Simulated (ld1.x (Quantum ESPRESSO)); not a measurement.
Pseudopotential generation for Rb

- system: rubidium (Rb, Z = 37), core [Ar] 3d10, reference valence 4s2 4p6 5s1 5p0, valence charge 9.
- method: RRKJ potential, LDA (PZ), scalar-relativistic, made with ld1.x (Quantum ESPRESSO) 7.5

## Input
```
 &input
   title='Rb', zed=37., rel=1, dft='PZ', iswitch=3,
   config='[Kr] 4d-2 5s1 5p0',
   nld=3, rlderiv=2.15, eminld=-4.0, emaxld=5.0, deld=0.02
 /
 &inputp
   pseudotype=2, tm=.false., lloc=1,
   nlcc=.false.,
   file_pseudopw='Rb.UPF', file_wfcaegen='ae.wfc', file_wfcncgen='nc.wfc', file_beta='beta', file_chi='chi'
 /
3
4S  1  0   2.00   0.00  1.45  1.45  0.0
4D  3  2  -2.00   0.30  1.50  1.50  0.0
4P  2  1   6.00   0.00  1.95  1.95  0.0
 &test
   configts(1)='4s2 4p6 5s1 5p0'
 /
```

Hardware: 1 CPU thread, shared host.

Command:
```bash
ld1.x < Rb.in > Rb.out
```

## The program's output
```
     Program LD1 v.7.5
     --------------------------- All-electron run ----------------------------

     Rb
     scalar relativistic calculation

     atomic number is 37.00
     dft =PZ   lsd =0 sic =0 latt =0  beta=0.20 tr2=1.0E-14
     Exchange-correlation= PZ
                           (   1   1   0   0   0   0   0)
     mesh =1219 r(mesh) = 100.89517 a.u. xmin = -7.00 dx = 0.01250
     1 Ry =  13.60569312 eV, c = 137.03599908

     n l     nl                  e(Ry)          e(Ha)          e(eV)
     1 0     1S 1( 2.00)     -1103.2225      -551.6112    -15010.1062
     2 0     2S 1( 2.00)      -147.4005       -73.7002     -2005.4859
     2 1     2P 1( 6.00)      -130.7875       -65.3938     -1779.4551
     3 0     3S 1( 2.00)       -21.8290       -10.9145      -296.9989
     3 1     3P 1( 6.00)       -16.5019        -8.2509      -224.5192
     4 0     4S 1( 2.00)        -2.3494        -1.1747       -31.9658
     4 1     4P 1( 6.00)        -1.1783        -0.5891       -16.0309
     3 2     3D 1(10.00)        -7.6595        -3.8298      -104.2131
     5 0     5S 1( 1.00)        -0.1739        -0.0869        -2.3654
     5 1     5P 1( 0.00)        -0.0577        -0.0288        -0.7847

     final scf error:  6.6E-15 reached in  29 iterations

     Etot =   -5955.288193 Ry,   -2977.644097 Ha,  -81025.823617 eV

     Ekin =    6097.211795 Ry,    3048.605897 Ha,   82956.792582 eV
     Encl =  -14359.608526 Ry,   -7179.804263 Ha, -195372.426970 eV
     Eh   =    2501.230172 Ry,    1250.615086 Ha,   34030.970149 eV
     Exc  =    -194.121634 Ry,     -97.060817 Ha,   -2641.159379 eV

     normalization and overlap integrals

     s(1S/1S) =  1.000000  <r> =   0.0403  <r2> =    0.0022  r(max) =   0.0264
     s(2S/2S) =  1.000000  <r> =   0.1781  <r2> =    0.0374  r(max) =   0.1498
     s(2P/2P) =  1.000000  <r> =   0.1552  <r2> =    0.0295  r(max) =   0.1196
     s(3S/3S) =  1.000000  <r> =   0.5116  <r2> =    0.3008  r(max) =   0.4500
     s(3P/3P) =  1.000000  <r> =   0.5195  <r2> =    0.3156  r(max) =   0.4444
     s(4S/4S) =  1.000000  <r> =   1.4531  <r2> =    2.4123  r(max) =   1.2543
     s(4P/4P) =  1.000000  <r> =   1.7284  <r2> =    3.4790  r(max) =   1.4213
     s(3D/3D) =  1.000000  <r> =   0.5257  <r2> =    0.3388  r(max) =   0.3922
     s(5S/5S) =  1.000000  <r> =   5.1150  <r2> =   30.0830  r(max) =   4.2168
     s(5P/5P) =  1.000000  <r> =   7.3659  <r2> =   62.6738  r(max) =   6.1354

     ------------------------ End of All-electron run ------------------------

     --------------------- Generating NC pseudopotential ---------------------

      Generating local pot.: lloc=1, matching radius rcloc =   1.9500

      Wfc   4S  rcut= 1.439  Estimated cut-off energy=       60.78 Ry
     l=   0 Node at 0.42277383
      This function has    1 nodes for 0 < r <    1.439

 %%%%%%%%%%%%%%%%%%%%%%%%%%%%%%%%%%%%%%%%%%%%%%%%%%%%%%%%%%%%%%%%%%%%%%%%%%%%%%
     Error in routine compute_phi (1):
     phi has nodes before r_c
 %%%%%%%%%%%%%%%%%%%%%%%%%%%%%%%%%%%%%%%%%%%%%%%%%%%%%%%%%%%%%%%%%%%%%%%%%%%%%%

     stopping ...
```

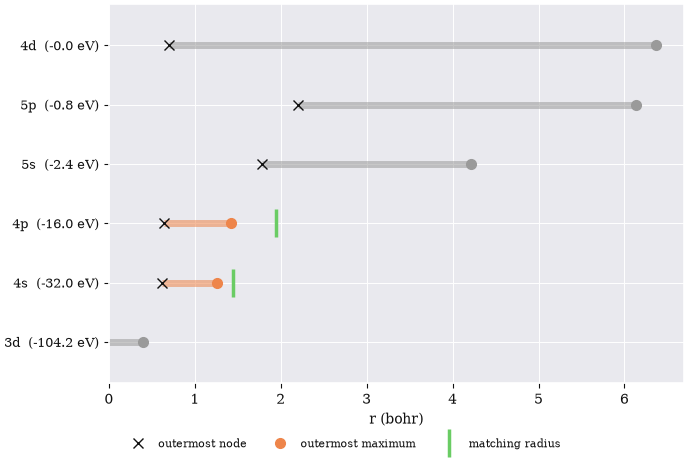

**Figure 1.** Outer shells of the all-electron reference atom: each bar runs from the outermost node (or the nucleus) to the outermost maximum of u(r); the tick is the radius chosen for the pseudo-wave. Shells without a tick have no pseudo-wave of their own. Levels, nodes and maxima are from ld1.x, scalar-relativistic.

- Radii against the shells: 4s: 1.45 bohr, outside the maximum; 4p: 1.95 bohr, outside the maximum.

## Outcome

| quantity | value |
| --- | --- |
| outcome | ended with an error |

## Diagnosis

The generator stopped with the message “compute_phi: phi has nodes before r_c”. In words: the RRKJ expansion in Bessel functions gave a pseudo-wave with a node inside its radius.

The calculation behind this lasted 0.08 s of wall time on one thread (processor not recorded).
